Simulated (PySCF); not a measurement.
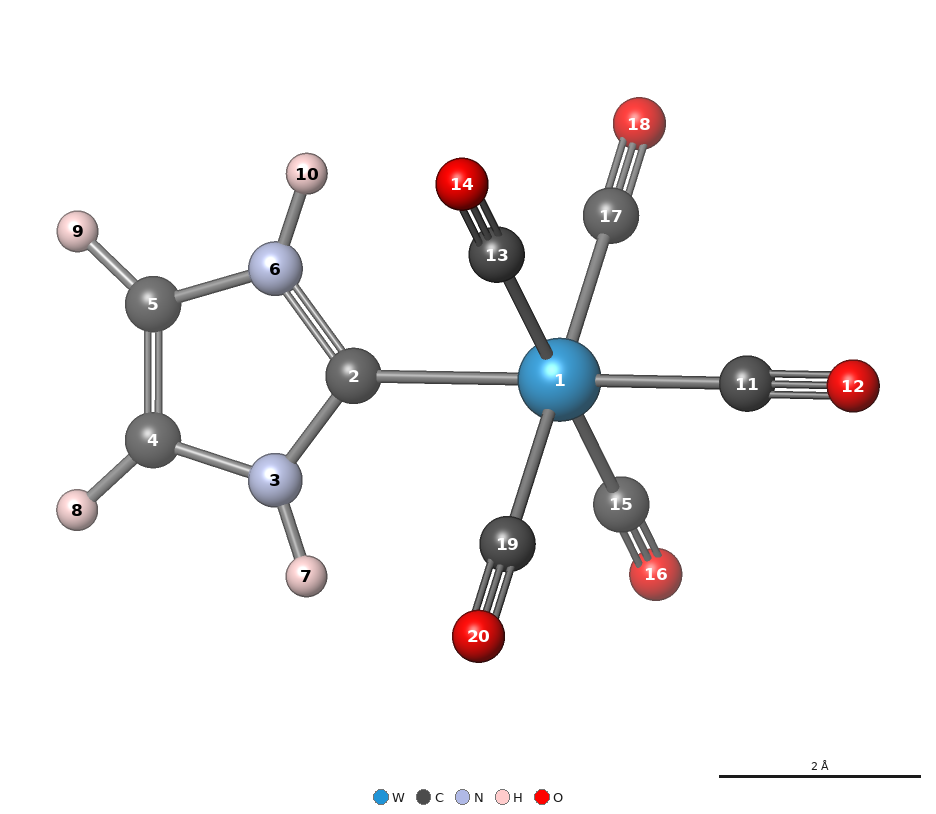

Orthographic view. Depth is shown by fading: the farther an atom, the more it takes the colour of the background. The species is neutral and a spin singlet. The geometry was computed by an optimisation with PBE0-D3(BJ)/def2-SVP. No frequency run is at hand to confirm it as a minimum.

List the bonded neighbours of every atom.

W1: C2, C11, C13, C15, C17, C19
C2: W1, N3, N6
N3: C2, C4, H7
C4: N3, C5, H8
C5: C4, N6, H9
N6: C2, C5, H10
C11: W1, O12
O12: C11
C13: W1, O14
O14: C13
C15: W1, O16
O16: C15
C17: W1, O18
O18: C17
C19: W1, O20
O20: C19
(terminal hydrogens appear only as neighbours)

Timing: the PBE0-D3(BJ)/def2-SVP geometry optimisation behind this (20 atoms in its input) took 5.2 min of wall time on 2 threads of Intel Xeon 6975P-C, with a peak memory of 1.9 GiB. The host was shared with other jobs.
